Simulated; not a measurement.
# Y2NF2 monolayer: vibrational entropy S against temperature, fitted and tested on a withheld row

System: Y2NF2 monolayer, 1 N, 2 Y and 2 F in the cell. Cell as run: a = 3.464, b = 3.464, c = 33.200 Å, angles 90.0, 90.0, 120.0°, 5 atoms. From the study “Lattice dynamics of Y2NF2 monolayer”.

Method: DFT PBE, scalar-relativistic, plane waves, PAW; PAW set soft_1. Settings shared by all rows: cutoff 420 eV, 12×12×1 k-mesh, 6×6×1 q-mesh, Methfessel-Paxton occupations, smearing width 0.2 eV, PAW set soft 1. Values taken over the cell's volume include its vacuum. The program's warnings: symmetry narrowed by fft grid. The phonon runs are without spin polarisation, although the cell has an odd electron count. In a sheet or slab the interpolated bending branch near Γ is rough, since the rotational sum rule isn't imposed. The starting cell was built on a prototype and not taken from a measurement. These are harmonic frequencies at zero temperature: anharmonic shifts, linewidths and thermal expansion are left out.

Harmonic thermodynamic functions per atom, from the density of states. Interpolated from a 6×6×1 q mesh.

Results; the value marked ? is withheld:

| temperature (K) | vibrational entropy S (J/mol-atom/K) |
| --- | --- |
| 0 | 0.00 |
| 100 | 6.03 |
| 200 | 16.45 |
| 300 | 24.76 |
| 400 | ? |
| 500 | 36.46 |
| 600 | 40.82 |
| 700 | 44.55 |
| 800 | 47.81 |
| 900 | 50.70 |
| 1000 | 53.29 |

**Question.** What vibrational entropy S should the row at temperature = 400 K hold? Fit a suitable law to the other rows.

**Law.** At high temperature the harmonic entropy is S = 3R [ln(T/θ₀) + 1] + b/T², with kθ₀ the geometric mean of ħω, so S − 3R ln T is a straight line in 1/T² (3R = 24.943 J/(mol K), T in K). Only rows from 300 K up are used. In symbols, S − 3R ln T = c0 + c1 (10⁴/T²), with vibrational entropy S in J/mol-atom/K.

**Fit.** Least squares on 7 rows: the means are 0.0338953 for 10⁴/T² and -118.654 for S − 3R ln T; the sums about the means are Sxx = 0.00758787 and Sxy = 0.112554. So c1 = Sxy/Sxx = 14.8334 and c0 = -118.654 − c1 × 0.0338953 = -119.157.

| temperature (K) | 10⁴/T² | S − 3R ln T | computed | fit | computed − fit |
| --- | --- | --- | --- | --- | --- |
| 300 | 0.11111 | -117.5117 | 24.76 | 24.763 | -0.003 |
| 500 | 0.04 | -118.5535 | 36.46 | 36.450 | 0.010 |
| 600 | 0.027778 | -118.7412 | 40.82 | 40.816 | 0.004 |
| 700 | 0.020408 | -118.8562 | 44.55 | 44.552 | -0.002 |
| 800 | 0.015625 | -118.9269 | 47.81 | 47.812 | -0.002 |
| 900 | 0.012346 | -118.9749 | 50.70 | 50.701 | -0.001 |
| 1000 | 0.01 | -119.0129 | 53.29 | 53.294 | -0.004 |

The intercept is 3R (1 − ln θ₀), so θ₀ = exp(1 − c0/3R) = 323 K, or 224 cm⁻¹.

**Prediction.** At temperature = 400 K, 10⁴/T² = 0.0625, the fit gives S − 3R ln T = -118.2299, so the law predicts 31.218 J/mol-atom/K. The computed value is 31.24 J/mol-atom/K, 0.022 above the prediction (0.1 % of it). The row lies between fitted rows, so this is an interpolation.

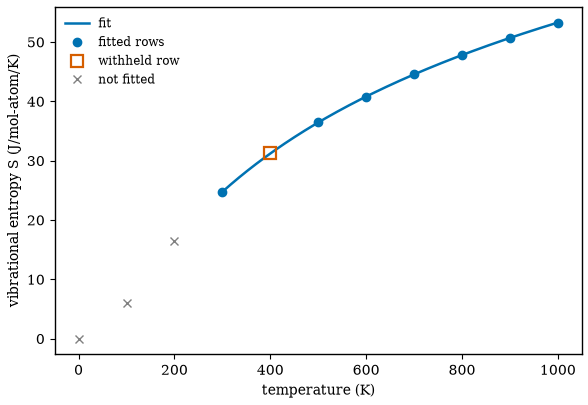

The rows, the fitted law and the withheld row.

Cost of the run (DFPT phonons, PBE, Y2NF2, 5 atoms, k-mesh 12×12×1, cutoff 420 eV, q-mesh 6×6×1): 14 min of wall time on 8 threads of Arm Neoverse V2, shared host.

[Hosts, paths, dates, database ids (printed as entryN), source tags and the programs' standing remarks are cut or masked in the printed files.]
